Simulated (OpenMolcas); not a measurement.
Single-point calculation of CH3NSn

- system: CH3NSn (Sn(CN)H3)
- method: CASSCF/STO-3G (OpenMolcas 26.06)

The geometry comes from this level: GFN2-xTB.

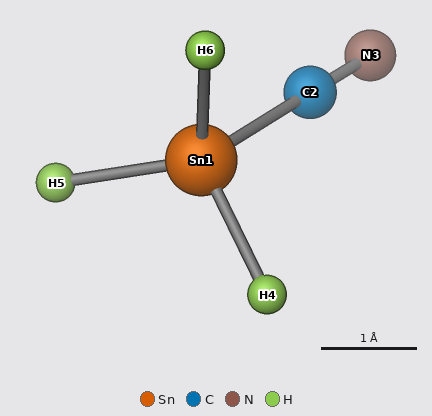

**Figure 1.** The input geometry (ball-and-stick view, seen at a tilt; atoms are numbered from 1 in the order of the input). Sticks mark near contacts. Bond lengths as drawn: C–N 1.14 Å, C–Sn 2.09 Å and H–Sn 1.65 Å.

Input file:
```
* CH3NSn CASSCF

&GATEWAY
 Coord
 6
 angstrom
 Sn      -0.010460      -0.006080      -0.642850
 C        0.020990       0.015810       1.442250
 N        0.043070       0.024080       2.584360
 H        1.562680      -0.004980      -1.151110
 H       -0.812930       1.354320      -1.132680
 H       -0.803360      -1.383140      -1.099970
 Basis = STO-3G
 Group = NoSym

&SEWARD

&RASSCF
 FileOrb = $CurrDir/step1.ScfOrb
 Spin = 1
 Nactel = 4 0 0
 Inactive = 31
 Ras2 = 5
 OrbListing = Nothing
```

Machine: 1 thread of Arm Neoverse V2, 24 GiB of memory available, shared host.

Command:
```bash
export MOLCAS_MEM=1860
pymolcas step2.input > step2.log
```

Output:
```
--- Start Module: gateway ---

                                              &GATEWAY

                       available to each process: 1.9 GB of memory, 1 thread

++    Symmetry information:
      ---------------------

                    Character Table for C1

                             E
                    a        1  x, y, xy, Rz, z, xz, Ry, yz, Rx, I
--

++    Basis set information:
      ----------------------

      Basis set label: SN.STO-3G.........

      Electronic valence basis set:
      ------------------
      Associated Effective Charge  50.000000 au
      Associated Actual Charge     50.000000 au
      Nuclear Model: Point charge

      Shell  nPrim  nBasis  Cartesian Spherical Contaminant
         s      15       5        X
         p      12       4        X
         d       6       2                 X

      Basis set label: C.STO-3G.........

      Electronic valence basis set:
      ------------------
      Associated Effective Charge   6.000000 au
      Associated Actual Charge      6.000000 au
      Nuclear Model: Point charge

      Shell  nPrim  nBasis  Cartesian Spherical Contaminant
         s       6       2        X
         p       3       1        X

      Basis set label: N.STO-3G.........

      Electronic valence basis set:
      ------------------
      Associated Effective Charge   7.000000 au
      Associated Actual Charge      7.000000 au
      Nuclear Model: Point charge

      Shell  nPrim  nBasis  Cartesian Spherical Contaminant
         s       6       2        X
         p       3       1        X

      Basis set label: H.STO-3G.........

      Electronic valence basis set:
      ------------------
      Associated Effective Charge   1.000000 au
      Associated Actual Charge      1.000000 au
      Nuclear Model: Point charge

      Shell  nPrim  nBasis  Cartesian Spherical Contaminant
         s       3       1        X
--

++    Molecular structure info:
      -------------------------

                    ************************************************
                    **** Cartesian Coordinates / bohr, angstrom ****
                    ************************************************

     Center  Label                x              y              z                     x              y              z
        1      SN1             -0.019767      -0.011490      -1.214810             -0.010460      -0.006080      -0.642850
        2      C2               0.039665       0.029877       2.725458              0.020990       0.015810       1.442250
        3      N3               0.081391       0.045505       4.883733              0.043070       0.024080       2.584360
        4      H4               2.953037      -0.009411      -2.175283              1.562680      -0.004980      -1.151110
        5      H5              -1.536215       2.559294      -2.140455             -0.812930       1.354320      -1.132680
        6      H6              -1.518130      -2.613756      -2.078642             -0.803360      -1.383140      -1.099970

                    ***************************************
                    *    InterNuclear Distances / bohr    *
                    ***************************************

               1 SN1           2 C2            3 N3            4 H4            5 H5            6 H6
    1 SN1      0.000000
    2 C2       3.940933        0.000000
    3 N3       6.099648        2.158735        0.000000
    4 H4       3.124112        5.701450        7.620962        0.000000
    5 H5       3.124958        5.706002        7.633806        5.172315        0.000000
    6 H6       3.124594        5.700429        7.622650        5.175258        5.173451        0.000000

                    *******************************************
                    *    InterNuclear Distances / angstrom    *
                    *******************************************

               1 SN1           2 C2            3 N3            4 H4            5 H5            6 H6
    1 SN1      0.000000
    2 C2       2.085452        0.000000
    3 N3       3.227795        1.142353        0.000000
    4 H4       1.653209        3.017077        4.032840        0.000000
    5 H5       1.653656        3.019486        4.039636        2.737071        0.000000
    6 H6       1.653464        3.016537        4.033733        2.738628        2.737672        0.000000
--

            Nuclear Potential Energy            207.45725012 au

--- Stop Module: gateway /rc=_RC_ALL_IS_WELL_ ---

--- Start Module: seward ---

                                              &SEWARD

                       available to each process: 1.9 GB of memory, 1 thread

               SEWARD will generate:
                  Multipole Moment integrals up to order  2
                  Kinetic Energy integrals
                  Nuclear Attraction integrals (point charge)
                  One-Electron Hamiltonian integrals
                  Velocity integrals
                  Orbital angular momentum around ( -0.0058  -0.0030  -0.3425 )
                  Velocity quadrupole around ( -0.0058  -0.0030  -0.3425 )
                  Two-Electron Repulsion integrals

                   Integrals are discarded if absolute value <: 1.00E-14
                   Integral cutoff threshold is set to       <: 1.00E-16

            Nuclear Potential Energy            207.45725012 au

      Basis set specifications :
      Symmetry species         a
      Basis functions           40

--- Stop Module: seward /rc=_RC_ALL_IS_WELL_ ---

--- Start Module: rasscf ---

                                              &RASSCF

                       available to each process: 1.9 GB of memory, 1 thread

      Header of the ONEINT file:
      --------------------------

      OrdInt status: non-squared

      Cartesian coordinates in angstrom:
      -----------------------------------------------------
      No.  Label        X            Y            Z
      -----------------------------------------------------
       1   SN1       -0.01046000  -0.00608000  -0.64285000
       2   C2         0.02099000   0.01581000   1.44225000
       3   N3         0.04307000   0.02408000   2.58436000
       4   H4         1.56268000  -0.00498000  -1.15111000
       5   H5        -0.81293000   1.35432000  -1.13268000
       6   H6        -0.80336000  -1.38314000  -1.09997000
      -----------------------------------------------------
      Nuclear repulsion energy =  207.45725012

++    Wave function specifications:
      -----------------------------

      Number of closed shell electrons          62
      Number of electrons in active shells       4
      Max number of holes in RAS1 space          0
      Max nr of electrons in RAS3 space          0
      Number of inactive orbitals               31
      Number of active orbitals                  5
      Number of secondary orbitals               4
      Spin quantum number                      0.0
      State symmetry                             1
--

++    Orbital specifications:
      -----------------------

      Symmetry species                           1
                                                 a
      Frozen orbitals                            0
      Inactive orbitals                         31
      Active orbitals                            5
      RAS1 orbitals                              0
      RAS2 orbitals                              5
      RAS3 orbitals                              0
      Secondary orbitals                         4
      Deleted orbitals                           0
      Number of basis functions                 40
--

++    CI expansion specifications:
      ----------------------------

      Number of CSFs                            50
      Number of spin combinations               55
      Number of determinants                   100
      Number of root(s) required                 1
      Root chosen for geometry opt.              1
      CI root used                               1

      highest root included in the CI            1
      max. size of the explicit Hamiltonian     50
--

++    Optimization specifications:
      ----------------------------

      RASSCF algorithm: Conventional
      Maximum number of macro iterations       200
      Maximum number of SX iterations          100
      Threshold for RASSCF energy            1.000E-08
      Threshold for max MO rotation          1.000E-01
      Threshold for max BLB element          1.000E-04
      Level shift parameter                  5.000E-01
      Make Quasi-Newton update
--

      The MO-coefficients are taken from the file:
      step1.ScfOrb
      Title: SCF orbitals

      Total molecular charge    0.00

      ************************************************************************************************************************
      *                                            Wave function control section                                             *
      ************************************************************************************************************************

                                         RASSCF iterations: Energy and convergence statistics
                                         ----------------------------------------------------

          iter iter root      energy       change     param      element    value   shift minimum  type update hh:mm:ss
 Nr of preliminary CI iterations:   1
      Total energies have been shifted. Add                -6000.00 au
        1   1   12    1   -56.22940659    0.00E+00   3.90E-01*  35  39 1 -1.72E-02*  0.00   0.00    SX    NO    0:00:00
        2   1   22    1   -56.28518338   -5.58E-02* -3.42E-01*  30  33 1 -1.37E-02*  0.00   0.00    SX    NO    0:00:00
        3   1    8    1   -56.29336583   -8.18E-03* -1.70E-01*  33  38 1 -4.85E-03*  0.00   0.00    SX    NO    0:00:00
        4   1    8    1   -56.29388566   -5.20E-04* -7.85E-02   33  38 1 -1.24E-03*  0.00   0.00    SX    NO    0:00:00
        5   1    7    1   -56.29392589   -4.02E-05* -3.73E-02   33  38 1 -2.75E-04*  0.00   1.51    LS   YES    0:00:00
        6   1    7    1   -56.29393112   -5.23E-06* -2.48E-02   28  40 1 -1.86E-04*  0.00   1.09    QN   YES    0:00:00
        7   1    6    1   -56.29393329   -2.17E-06* -1.91E-02   33  38 1  1.04E-04*  0.00   1.80    LS   YES    0:00:00
        8   1    6    1   -56.29393382   -5.27E-07*  1.51E-03   27  36 1  4.16E-05   0.00   1.04    QN   YES    0:00:00
        9   1    5    1   -56.29393384   -2.71E-08*  3.62E-04   31  40 1  1.56E-05   0.00   1.12    QN   YES    0:00:00
       10   1    4    1   -56.29393384   -1.03E-09   5.80E-05   31  36 1  1.78E-06   0.00   1.16    QN   YES    0:00:00
      Convergence after 10 iterations
       11   1    4    1   -56.29393384   -1.07E-10   5.80E-05   27  36 1 -7.92E-07   0.00   1.16    QN   YES    0:00:00

      ************************************************************************************************************************
                                                      Wave function printout:
                       occupation of active orbitals, and spin coupling of open shells (u,d: Spin up or down)
      ************************************************************************************************************************

      Note: transformation to natural orbitals
      has been made, which may change the order of the CSFs.

      printout of CI-coefficients larger than  0.05 for root  1
      energy=   -6056.293934
      conf/sym  11111     Coeff  Weight
             1  22000  -0.96399 0.92928
             8  20200   0.14486 0.02098
            15  udud0  -0.12431 0.01545
            22  02020   0.14486 0.02098
            26  uudd0  -0.09695 0.00940

      Natural orbitals and occupation numbers for root  1
      sym 1:   1.926883   1.926882   0.072706   0.072705   0.000825

      ************************************************************************************************************************
      *                                                    Final results                                                     *
      ************************************************************************************************************************

++    Final optimization conditions:
      ------------------------------

      Average CI energy                           -6056.29393384
      RASSCF energy for state  1                  -6056.29393384
      Super-CI energy                                -0.00000000
      RASSCF energy change                           -0.00000000
      Max change in MO coefficients              -7.265E-05
      Max non-diagonal density matrix element     5.800E-05
      Maximum BLB matrix element                 -7.919E-07
      (orbital pair  27,  36 in symmetry   1)
      Norm of electronic gradient            2.683E-06
--

      Final state energy(ies):
      ------------------------

::    RASSCF root number  1 Total energy:  -6056.29393384
      Von Neumann Entropy (Root   1) =  0.45583

      Mulliken population analysis for root number:  1
      -----------------------------------------------

++    Molecular charges:
      ------------------

      Mulliken charges per centre
      ---------------------------

                SN1     C2      N3      H4      H5      H6
      Total   49.0752  6.1948  7.2185  1.1705  1.1705  1.1705

      N-E      0.9248 -0.1948 -0.2185 -0.1705 -0.1705 -0.1705

      Total electronic charge=   66.000000

      Total            charge=   -0.000000
--

      Expectation values of various properties for root number:  1
      -----------------------------------------------------------

++    Molecular properties:
      ---------------------

      Charge (e):
                      =   -0.0000
      Dipole Moment (debye):
      Origin of the operator (angstrom)=   -0.0030   -0.0016   -0.1813
                   X= -6.2515E-02               Y= -3.3917E-02               Z= -3.7527E+00           Total=  3.7534E+00
      Quadrupole Moment (debye*angstrom):
      Origin of the operator (angstrom)=   -0.0030   -0.0016   -0.1813
                  XX= -3.5862E+01              XY= -3.9022E-03              XZ= -1.9371E-01              YY= -3.5859E+01
                  YZ= -9.5574E-02              ZZ= -4.7085E+01
      In traceless form (debye*angstrom)
                  XX=  5.6097E+00              XY= -5.8533E-03              XZ= -2.9057E-01              YY=  5.6148E+00
                  YZ= -1.4336E-01              ZZ= -1.1224E+01
--

      Average orbitals are written to the RASORB file
      Natural orbitals for root   1 are written to the RASORB.1 file
      Spin density orbitals for root   1 are written to the SPDORB.1 file

--- Stop Module: rasscf /rc=_RC_ALL_IS_WELL_ ---

.##################.
.# Happy landing! #.
.##################.

    Timing: Wall=1.70 User=1.33 System=0.36
```

Key numbers:

- outcome: converged
- total energy: −6056.293934 hartree
- CASSCF energy: −6056.293934 hartree
- basis functions: 40
- wall time: 1.9 s
- peak memory: 0.37 GiB

Remarks:

Also noted for this run: an active orbital turned away from the chosen space; an active orbital is nearly full or empty.
